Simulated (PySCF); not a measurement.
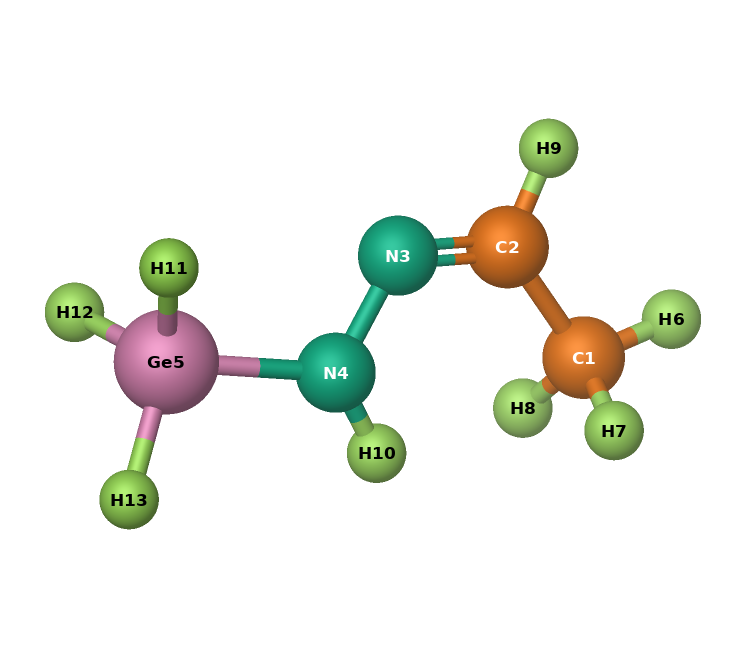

Computed geometry: GFN2-xTB optimisation. No frequency run is at hand to confirm it as a minimum. Properties computed with B3LYP/pcJ-1 (pcSseg-1 on Ge) indirect spin-spin coupling, non-relativistic, gas phase (PySCF 2.14.0). Isotopes: 13C, 1H, 15N.

Give the spin–spin coupling constants of these pairs, with the number of bonds between them: C2/N3, N3/N4, N4/H10, C2/N4, N3/H10, N4/H11, N4/H12, C1/N4, N3/H11, N3/H7, N4/H9.

```csv
pair,bonds apart,J (Hz)
"C2, N3",1,−7.6
"N3, N4",1,−15.5
"N4, H10",1,−80.3
"C2, N4",2,3.1
"N3, H10",2,1.3
"N4, H11",2,−4.7
"N4, H12",2,−2.5
"C1, N4",3,−5.5
"N3, H11",3,−0.9
"N3, H7",3,−2.7
"N4, H9",3,−10.3
```

The geometry is semi-empirical. Around Ge such bond lengths and angles can be off by a tenth of an ångström or more and by several degrees, and values that hang on the shape move with them.

Run time: the PySCF run behind this (13 atoms in its input) took 77 s of wall time on one thread of Arm Neoverse N1, with a peak memory of 1.1 GiB. The host was shared with other jobs, which can slow a run.
